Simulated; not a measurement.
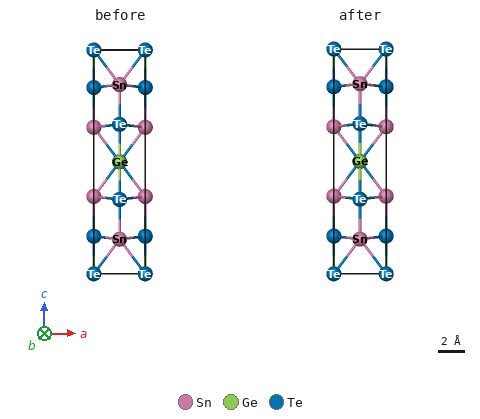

The structure of crystalline Sn2GeTe3 (built on the Ca2CuO3-71 type type) before (left) and after (right) a relaxation, at one scale.

A ball-and-stick model of the conventional cell (2 times the calculation's cell), seen along the b axis. Lengths and directions refer to the drawn axes.

Computed with DFT, r2SCAN+rVV10, plane waves, PAW.

Input
```yaml
crystal:
  lattice:
    - [-1.9794997975, 2.6239767809, 8.613179943]
    - [1.9794997975, -2.6239767809, 8.613179943]
    - [1.9794997975, 2.6239767809, -8.613179943]
  atoms:
    - { symbol: Sn, position: [0.8454701422, 0.3454701422, 0.5] }
    - { symbol: Sn, position: [0.1545298578, 0.6545298578, 0.5] }
    - { symbol: Ge, position: [0.5, 0.0, 0.5] }
    - { symbol: Te, position: [0.0, 0.0, 0.0] }
    - { symbol: Te, position: [0.3321523326, 0.8321523326, 0.5] }
    - { symbol: Te, position: [0.6678476674, 0.1678476674, 0.5] }
kpoints:
  mp_grid: { grid: [8, 8, 8] }
hamiltonian:
  xc: r2scan
  dispersion: rvv10
scf:
  occupations: { method: fermi_dirac, width: 0.03 }
relax:
  f_tol: 0.01
  cell: {}
  max_steps: 120
```

Run as
```bash
dft run input.yaml --threads 2 --pin off --max-ram 2211MiB --backend cpu --events-out ev --progress --plain --runs-dir out
```

Summarise the run.

Answer. The energy falls by 13.9 meV per cell of the calculation in 3 accepted moves (4 points after the start). The largest force component goes from 0.023 to 0.0063 eV/Å. The pressure goes from 0.92 to 0.00 GPa. At 1 point the geometry stayed and the basis and grid were re-selected for the new cell (energy shift of 0.5 meV per cell of the calculation at most each time). The atoms keep their places relative to the cell (all moves are under 0.005 Å). The volume changes by +2.6 %, with a 3.959 → 4.027 Å (+1.7 %), b 5.248 → 5.271 Å (+0.4 %), c 17.226 → 17.296 Å (+0.4 %). Near-neighbour distances that change, for instance: Sn1–Te5 3.295 → 3.325 Å, Sn1–Te4 3.317 → 3.345 Å, Sn1–Te6 3.060 → 3.074 Å, Ge3–Te5 2.891 → 2.903 Å. The space group stays Immm (No. 71).

The r2SCAN+rVV10 relaxation behind this (6 atoms in its input) needed 2.3 min on 2 threads of Intel Xeon 6975P-C (Granite Rapids), with a peak memory of 1.7 GiB. The host was shared, so the time is rough. The program was a development build.
